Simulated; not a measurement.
**The 2H-TiCl2 monolayer between two gates**

Wanted: Fermi level and gate voltage of the 2H-TiCl2 monolayer as it is charged.

Calculated with an electronic-structure code; plane-wave DFT, PBE-D3(BJ), built-in PAW.

### 1. The starting structure

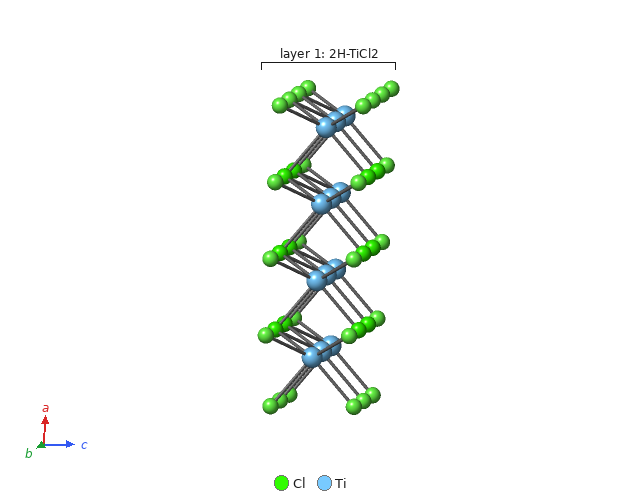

The cell as given, from the side, with the c axis across the page (chlorine green, titanium blue). 3×2×1 cells are drawn. Some periodic images of atoms are drawn too.

The cell holds 3 atoms: 2 Cl and 1 Ti. Cell: a = 3.377 Å, b = 3.377 Å, c = 37.619 Å, α = 90.0°, β = 90.0°, γ = 120.0°. Vacuum lies along c.

Structure file:

```cif
data_structure
_symmetry_space_group_name_H-M 'P 1'
_symmetry_Int_Tables_number 1
_cell_length_a 3.3766
_cell_length_b 3.3766
_cell_length_c 37.6186
_cell_angle_alpha 90.000
_cell_angle_beta 90.000
_cell_angle_gamma 120.000
_cell_volume 371.43
loop_
_atom_site_label
_atom_site_type_symbol
_atom_site_fract_x
_atom_site_fract_y
_atom_site_fract_z
_atom_site_occupancy
Cl1 Cl 0.33333 0.66667 0.45589 1
Ti2 Ti 0.00000 0.00000 0.50000 1
Cl3 Cl 0.33333 0.66667 0.54411 1
```

### 2. Relaxation

The starting cell is a guess, so the in-plane lattice and the atoms are relaxed first, with the slab cut off from its images along the normal.

The input, input.yaml:

```yaml
crystal:
  lattice:
    - [3.37656, 0.0, 0.0]
    - [-1.68828, 2.9241867374, 0.0]
    - [0.0, 0.0, 37.6185624536]
  atoms:
    - { symbol: Cl, position: [0.3333333333, 0.6666666667, 0.4558919555] }
    - { symbol: Ti, position: [0.0, 0.0, 0.5] }
    - { symbol: Cl, position: [0.3333333333, 0.6666666667, 0.5441080445] }
  periodic: [true, true, false]
kpoints:
  mp_grid: { grid: [12, 12, 1] }
hamiltonian:
  xc: pbe
  dispersion: d3bj
scf:
  occupations: { method: fermi_dirac, width: 0.05 }
  convergence: { dr2_threshold: 1.0e-09 }
relax:
  f_tol: 0.004
  max_steps: 90
  cell: {}
output:
  write_potential: true
  write_density: true
  volumetric_format: npy
```

The run is started by

```bash
> dft run input.yaml --threads 4 --pin off --max-ram 6144MiB --backend cpu --events-out ev --progress --plain --runs-dir out
```

Numbers of over 12 decimals in the logs are rounded to 6 here.

The log of the run:

```text
Warning: relax.cell: scf.convergence.dr2_threshold = 1e-9 eV is looser than the 1.69124510113e-10 eV advised for a relaxation that steers and ends on the stress (1e-10 eV for each atom of the cell: 3, times the square of relax.cell.stress_2d_tol = 0.05 N/m over 13.3 Å (the atoms' height at the walk's start and 5 Å past either face), 3.754e-2 GPa, over a crystal's default 0.05). What an SCF threshold leaves in a stress goes as its square root, and in the free energy as the threshold itself, and one threshold admits the most on a small cell: [figures from the program's tests cut] Set scf.convergence.dr2_threshold to 1.69124510113e-10 eV or tighter. [rest of the remark cut]
Engine: dft, x86_64-unknown-linux-gnu
Pseudopotentials: kind: paw
Pseudopotential: Cl, paw, valence charge 7, recommended cutoff 420 eV (normal), Cl.paw
Pseudopotential: Ti, paw, valence charge 12, recommended cutoff 420 eV (normal), Ti.paw
Functional definition: PBE
  parameter kappa = 0.804
  parameter beta = 0.066725
  exchange = pbe_x(kappa = kappa, mu = beta*pi^2/3)
  correlation = pbe_c(beta = beta)
Crystal: 3 atoms, lattice volume = 371.434 Å³
Basis set: ecut = 420 eV, 7301 PW (Γ), exchange–correlation on 48×48×512 points (8 copies of the dense FFT grid, shifted against one another)
Bands: 17, of which v1, the nominal top of the filled ones, is band 13 counted from 1 (12 counted from 0)
Symmetry: 12 space group operations
Space group: P-6m2 (ITA 187), of the structure as read, at distance tolerance 7.2e-5 Å
k-points: 19 of 144 (time reversal used)
Non-local potential: Cl, projectors of the file, l = 0: 2, l = 1: 2, l = 2: 2
Non-local potential: Ti, projectors of the file, l = 0: 3, l = 1: 2, l = 2: 3, l = 3: 1
PAW form: soft (Blöchl's): semilocal exchange-correlation on the pseudo side does not see the compensation charge
PAW one-centre angular grid: Cl, 110 points (default); XC on 64 Gauss nodes
PAW one-centre angular grid: Ti, 590 points (default); XC on 64 Gauss nodes
Initial density: superposition of atomic densities (neutral atoms: chi_scale 0, normalization atom), corrected by the library's trained network
Initial wavefunctions: pseudopotential atomic-orbital guess
Functional: x = pbe(κ = 0.804, μ = 0.219515), c = pbe(β = 0.066725)
SCF iter   1: F=—  HF=-4663.765261 eV  |F-HF|=—  |Δ(HF+E_count)|=         —  Δρ=1.76e-3  dr2=9.38e-3  ethr=1.77e-3  ⟨swp⟩=11.6  Hψ=2549  notcnv=0
preconditioner: auto → Resta (q_TF=auto, 1.751 Å⁻¹)  ε∞=1.9  [insulator: Δε(μ)=0.781 eV  Ē_g=8.479 eV  σ=0.050 eV  W_gap=1.00  n_scr=20 (ndim 8)  ℏωp=8.2 eV  f_vac=0.810  D(μ)=0.00/eV (n_scr^D=0)  ε∞_Penn≈1.9  vacuum switching on, ρ_ref=5.2e-3 e/Å³]
SCF iter   2: F=—  HF=-4663.767124 eV  |F-HF|=—  |Δ(HF+E_count)|=   1.86e-3  Δρ=9.69e-4  dr2=2.79e-3  ethr=3.61e-5  ⟨swp⟩=3.6  Hψ=946  notcnv=0
SCF iter   3: F=—  HF=-4663.768126 eV  |F-HF|=—  |Δ(HF+E_count)|=   1.00e-3  Δρ=6.08e-4  dr2=1.81e-3  ethr=1.07e-5  ⟨swp⟩=3.3  Hψ=732  notcnv=0
SCF iter   4: F=—  HF=-4663.768209 eV  |F-HF|=—  |Δ(HF+E_count)|=   8.31e-5  Δρ=1.64e-4  dr2=4.78e-5  ethr=6.96e-6  ⟨swp⟩=2.9  Hψ=502  notcnv=0
SCF iter   5: F=—  HF=-4663.768308 eV  |F-HF|=—  |Δ(HF+E_count)|=   9.85e-5  Δρ=3.17e-5  dr2=2.41e-6  ethr=1.84e-7  ⟨swp⟩=3.2  Hψ=682  notcnv=0
SCF iter   6: F=—  HF=-4663.768316 eV  |F-HF|=—  |Δ(HF+E_count)|=   7.86e-6  Δρ=8.15e-6  dr2=2.37e-7  ethr=9.27e-9  ⟨swp⟩=3.2  Hψ=636  notcnv=0
SCF iter   7: F=—  HF=-4663.768316 eV  |F-HF|=—  |Δ(HF+E_count)|=   1.99e-7  Δρ=1.45e-6  dr2=7.30e-9  ethr=9.11e-10  ⟨swp⟩=3.7  Hψ=708  notcnv=0
SCF iter   8: F=-4663.768316 eV  HF=-4663.768316 eV  |F-HF|=4.71e-9  |Δ(HF+E_count)|=   3.98e-8  Δρ=3.95e-7  dr2=3.98e-10  ethr=3.85e-12  ⟨swp⟩=11.9  Hψ=2533  notcnv=0
SCF 1 converged in 8 iterations: F = -4663.768316 eV  dr2 = 3.98e-10
  greatest PAW one-centre occupation: 0.999 electrons in one spin orbital (limit 2), on the Ti atom at site 1 (counted from 0), in its partial waves of l = 0
relax step   1: F+E_penalty+E_count = -4663.76831605 eV  Δ(F+E_penalty+E_count) = +0.000e0 eV  max|allowed force component| = 9.539e-1 eV/Å  Δτ_max = 0.0000 Å  P = -4.950 N/m  Ω = 371.434 Å³  fix = [c, alpha, beta]  reactions: c -0.000 N/m  (8 SCF iters, accepted)
Crystal: 3 atoms, lattice volume = 355.673 Å³
Basis set: ecut = 420 eV, 7061 PW (Γ), exchange–correlation on 48×48×512 points (8 copies of the dense FFT grid, shifted against one another)
Initial density: handed on by an earlier stage of this run
Initial wavefunctions: those handed on with the density
iter 1 solved again at ethr=8.65e-4 eV; its pass at ethr=3.10e-3 eV (dr2=2.25e-1 eV) is discarded
SCF iter   1: F=—  HF=-4663.994393 eV  |F-HF|=—  |Δ(HF+E_count)|=         —  Δρ=4.71e-3  dr2=2.28e-1  ethr=8.65e-4  ⟨swp⟩=2.0  Hψ=2824  notcnv=0
preconditioner: auto → Resta (q_TF=auto, 1.764 Å⁻¹)  ε∞=1.9  [insulator: Δε(μ)=1.070 eV  Ē_g=8.896 eV  σ=0.050 eV  W_gap=1.00  n_scr=20 (ndim 8)  ℏωp=8.4 eV  f_vac=0.817  D(μ)=0.00/eV (n_scr^D=0)  ε∞_Penn≈1.9  vacuum switching on, ρ_ref=5.7e-3 e/Å³]
SCF iter   2: F=—  HF=-4663.977092 eV  |F-HF|=—  |Δ(HF+E_count)|=   1.73e-2  Δρ=4.51e-3  dr2=1.24e-1  ethr=8.65e-4  ⟨swp⟩=2.9  Hψ=627  notcnv=0
SCF iter   3: F=—  HF=-4663.951866 eV  |F-HF|=—  |Δ(HF+E_count)|=   2.52e-2  Δρ=1.04e-3  dr2=2.68e-3  ethr=4.77e-4  ⟨swp⟩=3.5  Hψ=735  notcnv=0
SCF iter   4: F=—  HF=-4663.951906 eV  |F-HF|=—  |Δ(HF+E_count)|=   4.04e-5  Δρ=3.63e-4  dr2=4.34e-4  ethr=1.03e-5  ⟨swp⟩=3.1  Hψ=720  notcnv=0
SCF iter   5: F=—  HF=-4663.951870 eV  |F-HF|=—  |Δ(HF+E_count)|=   3.64e-5  Δρ=1.55e-4  dr2=8.43e-5  ethr=1.67e-6  ⟨swp⟩=2.7  Hψ=632  notcnv=0
SCF iter   6: F=—  HF=-4663.951856 eV  |F-HF|=—  |Δ(HF+E_count)|=   1.38e-5  Δρ=2.75e-5  dr2=2.52e-6  ethr=3.24e-7  ⟨swp⟩=2.5  Hψ=567  notcnv=0
SCF iter   7: F=—  HF=-4663.951863 eV  |F-HF|=—  |Δ(HF+E_count)|=   6.45e-6  Δρ=4.55e-6  dr2=4.63e-8  ethr=9.70e-9  ⟨swp⟩=3.1  Hψ=635  notcnv=0
SCF iter   8: F=—  HF=-4663.951863 eV  |F-HF|=—  |Δ(HF+E_count)|=   4.24e-8  Δρ=8.38e-7  dr2=2.22e-9  ethr=1.78e-10  ⟨swp⟩=3.5  Hψ=706  notcnv=0
SCF iter   9: F=-4663.951863 eV  HF=-4663.951863 eV  |F-HF|=1.18e-10  |Δ(HF+E_count)|=   2.87e-9  Δρ=1.59e-7  dr2=6.91e-11  ethr=3.85e-12  ⟨swp⟩=10.9  Hψ=2381  notcnv=0
SCF 2 converged in 9 iterations: F = -4663.951863 eV  dr2 = 6.91e-11
relax step   2: F+E_penalty+E_count = -4663.95186266 eV  Δ(F+E_penalty+E_count) = -1.835e-1 eV  max|allowed force component| = 1.779e-1 eV/Å  Δτ_max = 0.1082 Å  P = -1.713 N/m  Ω = 355.673 Å³  energy of the carried Pulay correction = +1.012e-4 eV  fix = [c, alpha, beta]  reactions: c -0.000 N/m  (9 SCF iters, accepted)
Crystal: 3 atoms, lattice volume = 341.629 Å³
Basis set: ecut = 420 eV, 6821 PW (Γ), exchange–correlation on 48×48×512 points (8 copies of the dense FFT grid, shifted against one another)
iter 1 solved again at ethr=3.42e-5 eV; its pass at ethr=3.10e-3 eV (dr2=8.88e-3 eV) is discarded
SCF iter   1: F=—  HF=-4663.980857 eV  |F-HF|=—  |Δ(HF+E_count)|=         —  Δρ=1.16e-3  dr2=9.35e-3  ethr=3.42e-5  ⟨swp⟩=3.1  Hψ=3072  notcnv=0
preconditioner: auto → Resta (q_TF=auto, 1.776 Å⁻¹)  ε∞=1.9  [insulator: Δε(μ)=0.957 eV  Ē_g=9.211 eV  σ=0.050 eV  W_gap=1.00  n_scr=20 (ndim 8)  ℏωp=8.5 eV  f_vac=0.814  D(μ)=0.00/eV (n_scr^D=0)  ε∞_Penn≈1.9  vacuum switching on, ρ_ref=6.2e-3 e/Å³]
SCF iter   2: F=—  HF=-4663.978642 eV  |F-HF|=—  |Δ(HF+E_count)|=   2.22e-3  Δρ=5.68e-4  dr2=9.70e-4  ethr=3.42e-5  ⟨swp⟩=2.0  Hψ=502  notcnv=0
SCF iter   3: F=—  HF=-4663.978586 eV  |F-HF|=—  |Δ(HF+E_count)|=   5.61e-5  Δρ=3.15e-4  dr2=5.34e-4  ethr=3.73e-6  ⟨swp⟩=3.8  Hψ=682  notcnv=0
SCF iter   4: F=—  HF=-4663.978518 eV  |F-HF|=—  |Δ(HF+E_count)|=   6.87e-5  Δρ=1.55e-4  dr2=9.27e-5  ethr=2.05e-6  ⟨swp⟩=2.5  Hψ=503  notcnv=0
SCF iter   5: F=—  HF=-4663.978522 eV  |F-HF|=—  |Δ(HF+E_count)|=   4.87e-6  Δρ=3.62e-5  dr2=4.75e-6  ethr=3.56e-7  ⟨swp⟩=2.7  Hψ=483  notcnv=0
SCF iter   6: F=—  HF=-4663.978514 eV  |F-HF|=—  |Δ(HF+E_count)|=   8.32e-6  Δρ=8.39e-6  dr2=1.78e-7  ethr=1.83e-8  ⟨swp⟩=3.2  Hψ=690  notcnv=0
SCF iter   7: F=—  HF=-4663.978525 eV  |F-HF|=—  |Δ(HF+E_count)|=   1.13e-5  Δρ=2.15e-6  dr2=1.02e-8  ethr=6.86e-10  ⟨swp⟩=2.9  Hψ=584  notcnv=0
SCF iter   8: F=—  HF=-4663.978525 eV  |F-HF|=—  |Δ(HF+E_count)|=  3.71e-10  Δρ=6.12e-7  dr2=1.44e-9  ethr=3.94e-11  ⟨swp⟩=2.5  Hψ=609  notcnv=0
SCF iter   9: F=-4663.978525 eV  HF=-4663.978525 eV  |F-HF|=2.46e-11  |Δ(HF+E_count)|=  2.05e-10  Δρ=4.28e-8  dr2=4.76e-12  ethr=3.85e-12  ⟨swp⟩=10.7  Hψ=2322  notcnv=0
SCF 3 converged in 9 iterations: F = -4663.978525 eV  dr2 = 4.76e-12
relax step   3: F+E_penalty+E_count = -4663.97852539 eV  Δ(F+E_penalty+E_count) = -2.666e-2 eV  max|allowed force component| = 2.783e-2 eV/Å  Δτ_max = 0.0322 Å  P = +0.055 N/m  Ω = 341.629 Å³  energy of the carried Pulay correction = +1.951e-4 eV  fix = [c, alpha, beta]  reactions: c +0.000 N/m  (9 SCF iters, accepted)
[...]
relax step   4: F+E_penalty+E_count = -4663.97859543 eV  Δ(F+E_penalty+E_count) = -7.004e-5 eV  max|allowed force component| = 5.314e-3 eV/Å  Δτ_max = 0.0030 Å  P = -0.019 N/m  Ω = 341.757 Å³  energy of the carried Pulay correction = +1.942e-4 eV  fix = [c, alpha, beta]  reactions: c -0.000 N/m  (7 SCF iters, accepted)
[...]
relax step   5: F+E_penalty+E_count = -4663.97859897 eV  Δ(F+E_penalty+E_count) = -3.539e-6 eV  max|allowed force component| = 1.716e-3 eV/Å  Δτ_max = 0.0005 Å  P = +0.007 N/m  Ω = 341.663 Å³  energy of the carried Pulay correction = +1.949e-4 eV  fix = [c, alpha, beta]  reactions: c +0.000 N/m  (6 SCF iters, accepted)
Initial wavefunctions: pseudopotential atomic-orbital guess (no wavefunctions were taken with the density)
iter 1 solved again at ethr=2.42e-7 eV; its pass at ethr=3.10e-3 eV (dr2=6.28e-5 eV) is discarded
SCF iter   1: F=—  HF=-4663.978276 eV  |F-HF|=—  |Δ(HF+E_count)|=         —  Δρ=2.61e-5  dr2=2.90e-7  ethr=2.42e-7  ⟨swp⟩=6.1  Hψ=4179  notcnv=0
preconditioner: auto → Resta (q_TF=auto, 1.776 Å⁻¹)  ε∞=1.9  [insulator: Δε(μ)=0.930 eV  Ē_g=9.198 eV  σ=0.050 eV  W_gap=1.00  n_scr=20 (ndim 8)  ℏωp=8.5 eV  f_vac=0.815  D(μ)=0.00/eV (n_scr^D=0)  ε∞_Penn≈1.9  vacuum switching on, ρ_ref=6.1e-3 e/Å³]
SCF iter   2: F=—  HF=-4663.978300 eV  |F-HF|=—  |Δ(HF+E_count)|=   2.37e-5  Δρ=1.30e-5  dr2=9.98e-8  ethr=1.11e-9  ⟨swp⟩=3.5  Hψ=771  notcnv=0
SCF iter   3: F=—  HF=-4663.978300 eV  |F-HF|=—  |Δ(HF+E_count)|=   1.26e-7  Δρ=5.14e-6  dr2=1.03e-7  ethr=3.84e-10  ⟨swp⟩=3.3  Hψ=606  notcnv=0
SCF iter   4: F=—  HF=-4663.978300 eV  |F-HF|=—  |Δ(HF+E_count)|=   1.43e-8  Δρ=1.46e-6  dr2=7.47e-9  ethr=3.84e-10  ⟨swp⟩=3.3  Hψ=635  notcnv=0
SCF iter   5: F=-4663.978300 eV  HF=-4663.978300 eV  |F-HF|=5.51e-10  |Δ(HF+E_count)|=  1.00e-10  Δρ=5.56e-7  dr2=2.93e-10  ethr=3.85e-12  ⟨swp⟩=11.4  Hψ=2955  notcnv=0
SCF 6 converged in 5 iterations: F = -4663.978300 eV  dr2 = 2.93e-10
relax step   6: F+E_penalty+E_count = -4663.97829977 eV  Δ(F+E_penalty+E_count) = +2.992e-4 eV  max|allowed force component| = 1.928e-3 eV/Å  Δτ_max = 0.0000 Å  P = +0.012 N/m  Ω = 341.663 Å³  fix = [c, alpha, beta]  reactions: c +0.000 N/m  stress off target by 1.19e-2 N/m on what of the cell is left free  SCF on the basis re-selected at this cell (its energy is not comparable with the rows above)  (5 SCF iters)
basis re-selected at this cell: Δ(F+E_penalty+E_count) = +2.992e-4 eV, ΔP = +0.005 N/m vs the last step (what re-selecting the basis moved, of the pressure what is left beyond the Pulay correction that the steps carried, after the strain that the cell walked since its last selection, with what the two solves' SCF thresholds leave and, on support functions, any second-order correction that the steps lacked; it is no m [...]
SCF converged after 5 iterations
Free energy (F): -4663.978300 eV
Harris-Foulkes:  -4663.978300 eV  (|F-HF|=5.51e-10)
Internal energy: -4663.978290 eV  (E = F + TS)
E sigma→0 (E₀):  -4663.978295 eV
Entropy (-TS):   -0.000010 eV (-0.003 meV/atom)
Fermi energy:    -3.797138 eV
--- Per-component energies (eV) ---
  E_band       = -561.825388
  E_kinetic    = 597.494581
  E_local      = -54878.905961  (includes V_loc(G=0)·N_el)
  E_nonlocal   = 65.776745
  E_hartree    = 27093.140604
  E_xc         = -312.847652
  E_vxc        = -367.667915  (∫ρ·V_xc dr)
  E_paw        = -2366.414258  (= ΣΔE_a)
  E_vpaw       = -164.804843  (= ΣTr[D̂ρ^β])
  E_aug_tail   = 0.000296  (compensation charges beyond the density's cutoff)
  E_ewald      = 25138.522930
  E_disp       = -0.745574  (pairwise vdW)
  E_smearing   = -0.000010  (= −TS)
  E_closure    = 0.000000  (closes the sum)
  Σ components = -4663.978300   (vs F -4663.978300, Δ=0.00e0)
--- Forces (eV/Å), atoms counted from 1 ---
  atom   1  Cl    -0.00000000    -0.00000000    -0.00192820
  atom   2  Ti     0.00000000     0.00000000    -0.00000000
  atom   3  Cl    -0.00000000    -0.00000000     0.00192820
  max |Σ_I F_I| component: 1.52e-17 eV/Å
--- 2D stress c σ (N/m, compression-positive) ---
        0.011894       0.000000      -0.000000
        0.000000       0.011894       0.000000
       -0.000000       0.000000       0.000000
  P = ½ c Tr σ = 0.0119 N/m
--- Band table (eV; the first three rows and the last of 19) ---
  k-point 0: bands = [... 9 lower, -8.2632, -7.8812, -7.8812, -4.4672, -3.1750, -3.1750, -2.8806, -2.8806]
  k-point 1: bands = [... 9 lower, -8.2716, -8.0992, -7.9782, -4.4880, -3.2240, -3.1519, -2.8899, -2.7915]
  k-point 2: bands = [... 9 lower, -8.5741, -8.2995, -8.2226, -4.6046, -3.2404, -3.0645, -2.8342, -2.5769]
  k-point 18: bands = [... 9 lower, -10.1570, -9.9282, -8.8467, -4.2076, -2.9163, -2.3919, -2.0772, -1.6335]
  the weakly bound empty levels are not read free of the cell's end (no_gap_told)
--- Relaxed structure (5 steps of the walk, 5 accepted, 1 SCFs on fresh bases) ---
  F+E_penalty+E_count = -4663.97829977 eV   max|allowed force component| = 1.928e-3 eV/Å   (the final SCF, on the basis selected at the relaxed cell)
  cell:  # Å, volume = 341.6632 Å³
    - [3.238416, -7.668519911227427e-18, 0]
    - [-1.619208, 2.804551, 0]
    - [0, 0, 37.6185624536]
  atoms:
    - { symbol: Cl, position: [0.333333, 0.666667, 0.457846] }
    - { symbol: Ti, position: [0, -2.878355989888597e-17, 0.500000] }
    - { symbol: Cl, position: [0.333333, 0.666667, 0.542154] }
```

Run time: 14 s. Hardware: 4 threads of AMD EPYC 7R13 (Zen 3), shared host; peak memory 0.69 GiB.

Step by step:

```
step  energy less that of the first step (eV)  largest force component (eV/Å)  volume (Å³)
   1                                   0.0000                          0.9539       371.43
   2                                  -0.1835                          0.1779       355.67
   3                                  -0.2102                          0.0278       341.63
   4                                  -0.2103                          0.0053       341.76
   5                                  -0.2103                          0.0017       341.66
  6*                                  -0.2100                          0.0019       341.66
```

Relaxation steps marked * repeat the geometry before them on a plane-wave basis chosen anew for their cell, so energy and pressure can jump there.

Forces are held to the 12 operations that the run works with; a distortion that breaks them can't arise in this run.

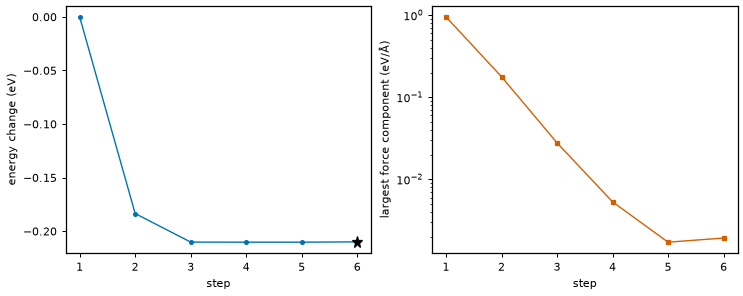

Energy and largest force along the relaxation. Stars mark steps on a basis chosen anew.

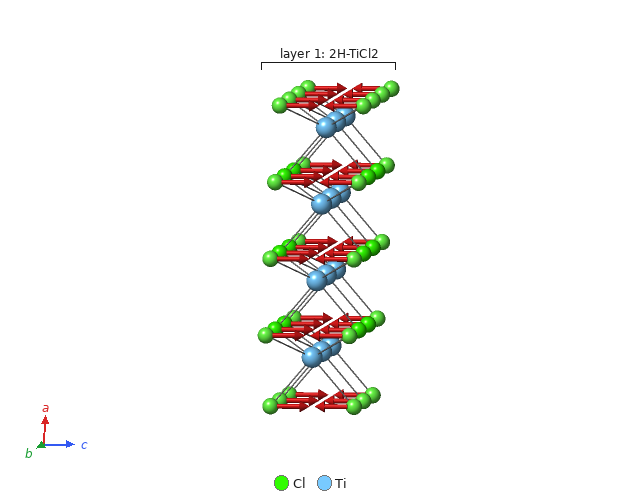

Displacements in the relaxation, exaggerated, measured against the changing cell; the longest in the cell stands for 0.07 Å. 3×2×1 cells are drawn. Some periodic images of atoms are drawn too.

```
cell as run  before  after  change
      a (Å)   3.377  3.238  -4.1 %
      b (Å)   3.377  3.238  -4.1 %
```

The atoms that moved most (Å, along periodic axes as changes of fractional coordinates times the final cell, across vacuum about the mean position):

```
atom     dx     dy      dz  length
 Cl3  0.000  0.000  -0.074   0.074
 Cl1  0.000  0.000   0.074   0.074
```

The relaxed structure:

```xyz
3
Lattice="3.2384 0.0000 0.0000 -1.6192 2.8046 0.0000 0.0000 0.0000 37.6186" Properties=species:S:1:pos:R:3
Cl    0.0000    1.8697   17.2235
Ti    0.0000    0.0000   18.8093
Cl    0.0000    1.8697   20.3950
```

The lattice constant a goes from 3.377 to 3.238 Å.

[end of part 1 of 3]

[Logs are printed without paths, hosts, clocks, repeated set-up lines and the standing remarks that a program may print on its own settings, such as how far it seeks lower states.]

[Hosts, paths, dates, database ids (printed as entryN), source tags and the programs' standing remarks are cut or masked in the printed files.]

[Maps of the electrostatic potential energy from the program leave out the sawtooth potential of an applied field or a dipole correction, so their vacuum need not be flat; planar profiles and work functions include it.]
